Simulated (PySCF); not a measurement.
## Electronic structure of C₄H₈O (cyclopropylmethanol) in real space

```xyz
13

O     2.0478   -0.8444   -0.6569
C     1.3100    0.2369   -0.1416
C    -0.1474    0.1759   -0.5052
C    -1.0853   -0.6608    0.3230
C    -1.1734    0.8363    0.3638
H     1.6034   -1.6602   -0.4029
H     1.4068    0.3007    0.9618
H     1.7717    1.1467   -0.5569
H    -0.3374    0.1894   -1.5845
H    -0.6800   -1.1666    1.2061
H    -1.8750   -1.2183   -0.1876
H    -0.8290    1.3432    1.2707
H    -2.0237    1.3226   -0.1215
```

Geometry: PBE0-D3(BJ)/ma-def2-SVP.

Computed with PySCF, DFT single point, gas phase, functional wB97X.

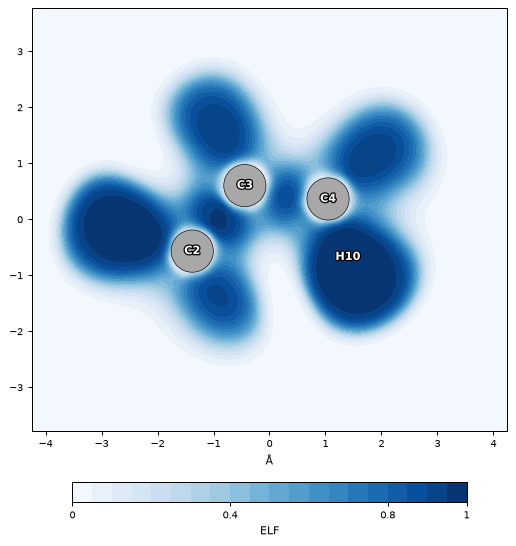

Figure 1. ELF on the plane of atoms C3, C4 and H10. Grey discs cover the atomic cores.

> Read the bonding off the picture.

- The section cuts through C and H sites.
- C–C (1.50 Å): the ELF peaks at about 0.95 between the atoms, as expected for a shared electron pair.
- C–H (1.10 Å): the ELF climbs to about 1 towards the hydrogen, as it does in any bond to H (a covalent bond by its length).

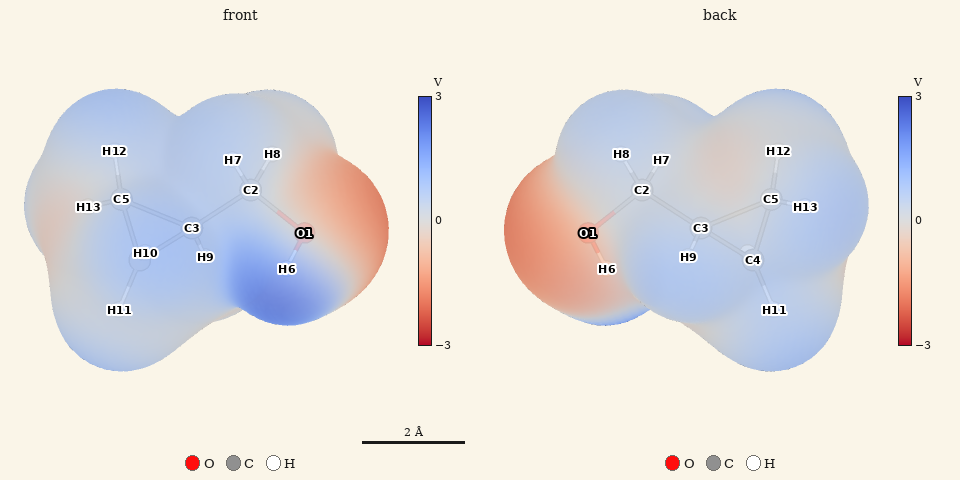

Figure 2. The molecular electrostatic potential painted on the density surface at 0.002 e/bohr³, seen from the front and from behind; red is negative and blue positive.

> Describe the electrostatic potential map.

The most negative region (about −1.7 V) lies over O1, the most positive (about +2.1 V) over H6. O1 is a likely acceptor of a hydrogen bond.

Time and hardware: the PySCF run behind this (13 atoms in its input) took 13 s on one thread of Arm Neoverse V1, with a peak memory of 0.72 GiB. The host was shared with other jobs.
